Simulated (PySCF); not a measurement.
## VSeCl$_{3}$: single-point calculation

- system: VSeCl$_{3}$
- method: CCSD/def2-SVP, RHF (PySCF 2.14.0)

The geometry comes from this level: GFN2-xTB.

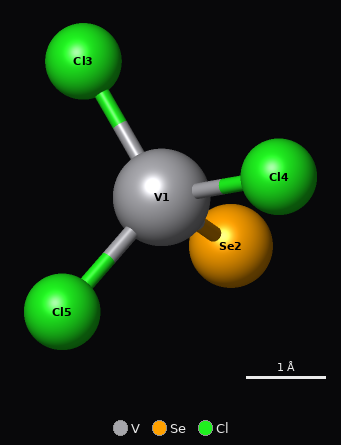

*The structure (ball-and-stick view, seen at an oblique angle; atoms are numbered from 1 in the order of the input). Sticks mark near contacts.*

Bond lengths as drawn: Cl–V 2.01 Å and Se–V 2.15 Å.

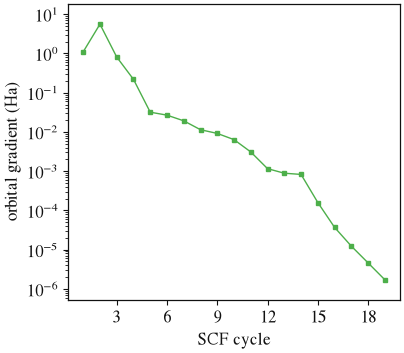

*Convergence of the self-consistent field: orbital gradient against the SCF cycle.*

The residual comes down, with one marked jump up, by a factor of about 5, at step 2.

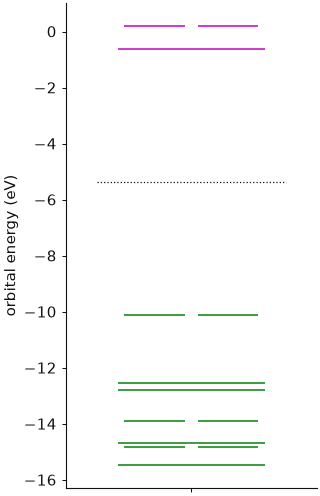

*Orbital energies near the frontier (SCF reference); the dotted line parts filled from empty levels, and levels within 0.02 eV of each other stand side by side.*

Highest filled −10.13 eV, lowest empty −0.61 eV, 9.52 eV apart.

These pictures come from the run below.

Input (calc.py)
```python
from pyscf import gto, cc

molecule = gto.M(
    atom='''
V   -0.000290   0.000390  -0.055350
Se   0.010830  -0.015640   2.090340
Cl   1.909680   0.009690  -0.688220
Cl  -0.964010   1.659610  -0.661010
Cl  -0.956200  -1.654050  -0.685760
''',
    verbose=4,
    spin=0,
    basis='def2-svp',
    max_memory=1860,
    charge=0,
)

calc0 = molecule.RHF()
calc0.conv_tol = 1e-10
calc0.kernel()
if not calc0.converged:
    calc0 = calc0.newton().run(calc0.mo_coeff, calc0.mo_occ)

mycc = cc.CCSD(calc0, frozen=29)
mycc.kernel()
e_final = mycc.e_tot
print('E = %.10f Eh' % e_final)
dip = calc0.dip_moment()
pop, q = calc0.mulliken_pop()
```

Run as:
```bash
OMP_NUM_THREADS=1 python calc.py
```

Log
```
PySCF version 2.14.0

[INPUT] num. atoms = 5
[INPUT] num. electrons = 108
[INPUT] charge = 0
[INPUT] spin (= nelec alpha-beta = 2S) = 0
[INPUT] symmetry False subgroup None
[INPUT] Mole.unit = angstrom
[INPUT] Symbol           X                Y                Z      unit          X                Y                Z       unit  Magmom
[INPUT]  1 V     -0.000290000000   0.000390000000  -0.055350000000 AA   -0.000548020576   0.000736993189  -0.104596340995 Bohr   0.0
[INPUT]  2 Se     0.010830000000  -0.015640000000   2.090340000000 AA    0.020465733929  -0.029555316588   3.950170107223 Bohr   0.0
[INPUT]  3 Cl     1.909680000000   0.009690000000  -0.688220000000 AA    3.608772185559   0.018311446147  -1.300547313448 Bohr   0.0
[INPUT]  4 Cl    -0.964010000000   1.659610000000  -0.661010000000 AA   -1.821714881342   3.136208373589  -1.249127865599 Bohr   0.0
[INPUT]  5 Cl    -0.956200000000  -1.654050000000  -0.685760000000 AA   -1.806956120309  -3.125701496337  -1.295898587182 Bohr   0.0

nuclear repulsion = 912.447438602993
number of shells = 47
number of NR pGTOs = 255
number of NR cGTOs = 117
basis = def2-svp
ecp = {}

******** <class 'pyscf.scf.hf.RHF'> ********
method = RHF
initial guess = minao
damping factor = 0
level_shift factor = 0
DIIS = <class 'pyscf.scf.diis.CDIIS'>
diis_start_cycle = 1
diis_space = 8
diis_damp = 0
SCF conv_tol = 1e-10
SCF conv_tol_grad = None
SCF max_cycles = 50
direct_scf = True
direct_scf_tol = 1e-13
Set gradient conv threshold to 1e-05
Initial guess from minao.
init E= -4720.04219554744
  HOMO = -0.337438802054495  LUMO = -0.103554959546291  gap/eV = 6.36430
cycle= 1 E= -4719.9854629649  delta_E= 0.0567  |g|=  1.1  |ddm|= 2.73
  HOMO = -0.464421147256547  LUMO = -0.357600173933111  gap/eV = 2.90675
cycle= 2 E= -4714.46387747882  delta_E= 5.52  |g|= 5.58  |ddm|= 3.55
  HOMO = -0.371660741888398  LUMO = -0.127215291675571  gap/eV = 6.65170
cycle= 3 E= -4720.22070340317  delta_E= -5.76  |g|= 0.812  |ddm|= 2.46
  HOMO = -0.367462177211088  LUMO = -0.0380249615388087  gap/eV = 8.96444
cycle= 4 E= -4720.34818940761  delta_E= -0.127  |g|= 0.219  |ddm|= 0.396
  HOMO = -0.374445701582119  LUMO = -0.0194791050213888  gap/eV = 9.65913
cycle= 5 E= -4720.36024427768  delta_E= -0.0121  |g|= 0.0319  |ddm|= 0.189
  HOMO = -0.369517302816279  LUMO = -0.0127884731256189  gap/eV = 9.70709
cycle= 6 E= -4720.36090347135  delta_E= -0.000659  |g|= 0.0268  |ddm|= 0.0535
  HOMO = -0.369829024361929  LUMO = -0.011751472380938  gap/eV = 9.74379
cycle= 7 E= -4720.36151719945  delta_E= -0.000614  |g|= 0.0192  |ddm|= 0.0478
  HOMO = -0.370107461026022  LUMO = -0.00844520863801517  gap/eV = 9.84133
cycle= 8 E= -4720.36236701318  delta_E= -0.00085  |g|= 0.0114  |ddm|= 0.089
  HOMO = -0.370148155981057  LUMO = -0.00920186269366052  gap/eV = 9.82185
cycle= 9 E= -4720.36305582914  delta_E= -0.000689  |g|= 0.00917  |ddm|=  0.1
  HOMO = -0.370522437474855  LUMO = -0.0142494225253134  gap/eV = 9.69468
cycle= 10 E= -4720.36355732456  delta_E= -0.000501  |g|= 0.00637  |ddm|= 0.105
  HOMO = -0.371527035558043  LUMO = -0.0198832633986572  gap/eV = 9.56871
cycle= 11 E= -4720.36387077598  delta_E= -0.000313  |g|= 0.00309  |ddm|= 0.112
  HOMO = -0.371899465389201  LUMO = -0.021590408088104  gap/eV = 9.53239
cycle= 12 E= -4720.36392179689  delta_E= -5.1e-05  |g|= 0.00116  |ddm|= 0.0453
  HOMO = -0.372189647928772  LUMO = -0.0222519582914682  gap/eV = 9.52229
cycle= 13 E= -4720.36392707137  delta_E= -5.27e-06  |g|= 0.000888  |ddm|= 0.0167
  HOMO = -0.372238337439146  LUMO = -0.0223220248594482  gap/eV = 9.52171
cycle= 14 E= -4720.36392733102  delta_E= -2.6e-07  |g|= 0.000827  |ddm|= 0.00462
  HOMO = -0.37221905837788  LUMO = -0.0223472725533145  gap/eV = 9.52050
cycle= 15 E= -4720.36392767612  delta_E= -3.45e-07  |g|= 0.000159  |ddm|= 0.00305
  HOMO = -0.372223206321779  LUMO = -0.0223621526438018  gap/eV = 9.52020
cycle= 16 E= -4720.36392769233  delta_E= -1.62e-08  |g|= 3.7e-05  |ddm|= 0.000909
  HOMO = -0.372222473968303  LUMO = -0.0223593926700985  gap/eV = 9.52026
cycle= 17 E= -4720.3639276937  delta_E= -1.37e-09  |g|= 1.23e-05  |ddm|= 0.000143
  HOMO = -0.372222191461499  LUMO = -0.0223595662424376  gap/eV = 9.52025
cycle= 18 E= -4720.36392769393  delta_E= -2.26e-10  |g|= 4.6e-06  |ddm|= 5.11e-05
  HOMO = -0.372222620196114  LUMO = -0.0223599231342546  gap/eV = 9.52025
cycle= 19 E= -4720.36392769394  delta_E= -1.27e-11  |g|= 1.71e-06  |ddm|= 2.14e-05
  HOMO = -0.372222759387723  LUMO = -0.0223600015033742  gap/eV = 9.52025
Extra cycle  E= -4720.36392769391  delta_E= 2.91e-11  |g|= 1.11e-06  |ddm|= 3.76e-06
converged SCF energy = -4720.36392769391

******** <class 'pyscf.cc.ccsd.CCSD'> ********
CC2 = 0
CCSD nocc = 25, nmo = 88
frozen orbitals 29
max_cycle = 50
direct = 0
conv_tol = 1e-07
conv_tol_normt = 1e-05
diis_space = 6
diis_start_cycle = 0
diis_start_energy_diff = 1e+09
Init t2, MP2 energy = -4721.51908347407  E_corr(MP2) -1.15515578015749
Init E_corr(CCSD) = -1.15515578015842
cycle = 1  E_corr(CCSD) = -0.924094792982197  dE = 0.231060987  norm(t1,t2) = 0.374158
cycle = 2  E_corr(CCSD) = -1.17627437589335  dE = -0.252179583  norm(t1,t2) = 0.503809
cycle = 3  E_corr(CCSD) = -1.09768962635684  dE = 0.0785847495  norm(t1,t2) = 0.601876
cycle = 4  E_corr(CCSD) = -1.08664530658844  dE = 0.0110443198  norm(t1,t2) = 0.142269
cycle = 5  E_corr(CCSD) = -1.07051705143408  dE = 0.0161282552  norm(t1,t2) = 0.0848612
cycle = 6  E_corr(CCSD) = -1.07009324630158  dE = 0.000423805133  norm(t1,t2) = 0.0248044
cycle = 7  E_corr(CCSD) = -1.08074435769822  dE = -0.0106511114  norm(t1,t2) = 0.0386288
cycle = 8  E_corr(CCSD) = -1.07859219290225  dE = 0.0021521648  norm(t1,t2) = 0.0185789
cycle = 9  E_corr(CCSD) = -1.07864794506799  dE = -5.57521657e-05  norm(t1,t2) = 0.00488488
cycle = 10  E_corr(CCSD) = -1.07874734978321  dE = -9.94047152e-05  norm(t1,t2) = 0.00330519
cycle = 11  E_corr(CCSD) = -1.07910495019742  dE = -0.000357600414  norm(t1,t2) = 0.00159545
cycle = 12  E_corr(CCSD) = -1.07890397965164  dE = 0.000200970546  norm(t1,t2) = 0.0015406
cycle = 13  E_corr(CCSD) = -1.0789049932704  dE = -1.01361875e-06  norm(t1,t2) = 0.000757402
cycle = 14  E_corr(CCSD) = -1.07896477878874  dE = -5.97855183e-05  norm(t1,t2) = 0.000421134
cycle = 15  E_corr(CCSD) = -1.07890640358513  dE = 5.83752036e-05  norm(t1,t2) = 0.000267794
cycle = 16  E_corr(CCSD) = -1.07892522883536  dE = -1.88252502e-05  norm(t1,t2) = 0.000143564
cycle = 17  E_corr(CCSD) = -1.07893393380407  dE = -8.70496871e-06  norm(t1,t2) = 0.00011488
cycle = 18  E_corr(CCSD) = -1.0789342054861  dE = -2.71682031e-07  norm(t1,t2) = 7.695e-05
cycle = 19  E_corr(CCSD) = -1.07893844355214  dE = -4.23806604e-06  norm(t1,t2) = 5.78992e-05
cycle = 20  E_corr(CCSD) = -1.07894295459067  dE = -4.51103853e-06  norm(t1,t2) = 2.48253e-05
cycle = 21  E_corr(CCSD) = -1.07894230781334  dE = 6.46777326e-07  norm(t1,t2) = 1.48853e-05
cycle = 22  E_corr(CCSD) = -1.0789443760163  dE = -2.06820296e-06  norm(t1,t2) = 5.71277e-06
cycle = 23  E_corr(CCSD) = -1.07894441605071  dE = -4.00344087e-08  norm(t1,t2) = 2.76446e-06
CCSD converged
E(CCSD) = -4721.442872109962  E_corr = -1.078944416050711
E = -4721.4428721100 Eh
Dipole moment(X, Y, Z, Debye): -0.00075,  0.00039, -0.10446
 ** Mulliken pop  **
pop of  0 V 1s            1.99995
pop of  0 V 2s            1.99986
pop of  0 V 3s            2.00998
pop of  0 V 4s            0.25527
pop of  0 V 5s           -0.04286
pop of  0 V 2px           1.99956
pop of  0 V 2py           1.99956
pop of  0 V 2pz           1.99942
pop of  0 V 3px           2.01001
pop of  0 V 3py           2.01001
pop of  0 V 3pz           2.00496
pop of  0 V 4px           0.25983
pop of  0 V 4py           0.25983
pop of  0 V 4pz           0.24888
pop of  0 V 3dxy          0.27390
pop of  0 V 3dyz          0.27693
pop of  0 V 3dz^2         0.81760
pop of  0 V 3dxz          0.27909
pop of  0 V 3dx2-y2       0.27164
pop of  0 V 4dxy          0.24533
pop of  0 V 4dyz          0.27115
pop of  0 V 4dz^2         0.37983
pop of  0 V 4dxz          0.27186
pop of  0 V 4dx2-y2       0.24461
pop of  0 V 4f-3          0.00438
pop of  0 V 4f-2          0.00321
pop of  0 V 4f-1          0.00384
pop of  0 V 4f+0          0.00370
pop of  0 V 4f+1          0.00385
pop of  0 V 4f+2          0.00320
pop of  0 V 4f+3          0.00546
pop of  1 Se 1s           1.99994
pop of  1 Se 2s           1.99981
pop of  1 Se 3s           1.99635
pop of  1 Se 4s           1.35336
pop of  1 Se 5s           0.57969
pop of  1 Se 2px          1.99909
pop of  1 Se 2py          1.99909
pop of  1 Se 2pz          1.99888
pop of  1 Se 3px          1.99483
pop of  1 Se 3py          1.99483
pop of  1 Se 3pz          1.99280
pop of  1 Se 4px          0.67350
pop of  1 Se 4py          0.67350
pop of  1 Se 4pz          0.48641
pop of  1 Se 5px          0.92367
pop of  1 Se 5py          0.92366
pop of  1 Se 5pz          0.45124
pop of  1 Se 3dxy         1.64185
pop of  1 Se 3dyz         1.64018
pop of  1 Se 3dz^2        1.64004
pop of  1 Se 3dxz         1.64018
pop of  1 Se 3dx2-y2      1.64185
pop of  1 Se 4dxy         0.34877
pop of  1 Se 4dyz         0.35078
pop of  1 Se 4dz^2        0.35215
pop of  1 Se 4dxz         0.35078
pop of  1 Se 4dx2-y2      0.34877
pop of  1 Se 5dxy         0.00991
pop of  1 Se 5dyz         0.02095
pop of  1 Se 5dz^2        0.02517
pop of  1 Se 5dxz         0.02095
pop of  1 Se 5dx2-y2      0.00992
pop of  2 Cl 1s           1.99947
pop of  2 Cl 2s           1.99168
pop of  2 Cl 3s           1.21799
pop of  2 Cl 4s           0.72833
pop of  2 Cl 2px          1.97985
pop of  2 Cl 2py          1.98095
pop of  2 Cl 2pz          1.98096
pop of  2 Cl 3px          0.68164
pop of  2 Cl 3py          0.71111
pop of  2 Cl 3pz          0.71202
pop of  2 Cl 4px          0.95632
pop of  2 Cl 4py          1.11678
pop of  2 Cl 4pz          1.10042
pop of  2 Cl 3dxy         0.00519
pop of  2 Cl 3dyz         0.00078
pop of  2 Cl 3dz^2        0.00343
pop of  2 Cl 3dxz         0.00710
pop of  2 Cl 3dx2-y2      0.00709
pop of  3 Cl 1s           1.99947
pop of  3 Cl 2s           1.99168
pop of  3 Cl 3s           1.21799
pop of  3 Cl 4s           0.72833
pop of  3 Cl 2px          1.98067
pop of  3 Cl 2py          1.98011
pop of  3 Cl 2pz          1.98098
pop of  3 Cl 3px          0.70351
pop of  3 Cl 3py          0.68860
pop of  3 Cl 3pz          0.71266
pop of  3 Cl 4px          1.07580
pop of  3 Cl 4py          0.99533
pop of  3 Cl 4pz          1.10238
pop of  3 Cl 3dxy         0.00670
pop of  3 Cl 3dyz         0.00544
pop of  3 Cl 3dz^2        0.00342
pop of  3 Cl 3dxz         0.00233
pop of  3 Cl 3dx2-y2      0.00571
pop of  4 Cl 1s           1.99947
pop of  4 Cl 2s           1.99168
pop of  4 Cl 3s           1.21799
pop of  4 Cl 4s           0.72833
pop of  4 Cl 2px          1.98067
pop of  4 Cl 2py          1.98012
pop of  4 Cl 2pz          1.98096
pop of  4 Cl 3px          0.70363
pop of  4 Cl 3py          0.68907
pop of  4 Cl 3pz          0.71208
pop of  4 Cl 4px          1.07644
pop of  4 Cl 4py          0.99645
pop of  4 Cl 4pz          1.10058
pop of  4 Cl 3dxy         0.00663
pop of  4 Cl 3dyz         0.00552
pop of  4 Cl 3dz^2        0.00343
pop of  4 Cl 3dxz         0.00236
pop of  4 Cl 3dx2-y2      0.00567
 ** Mulliken atomic charges  **
charge of    0V =      0.62618
charge of    1Se =     -0.08288
charge of    2Cl =     -0.18111
charge of    3Cl =     -0.18110
charge of    4Cl =     -0.18108
```

Summary

```csv
quantity,value
outcome,converged
total energy,−4721.442872 hartree
SCF energy,−4720.363928 hartree
correlation energy,−1.078944 hartree
basis functions,117
T1 diagnostic,0.046
HOMO of the SCF reference,−10.13 eV
LUMO of the SCF reference,−0.61 eV
hardware,"1 thread of Intel Xeon (Granite Rapids), 16 GiB of memory available, shared host"
wall time,71 s
peak memory,0.89 GiB
```

Notes

Further notes kept with the run: large T1 diagnostic.
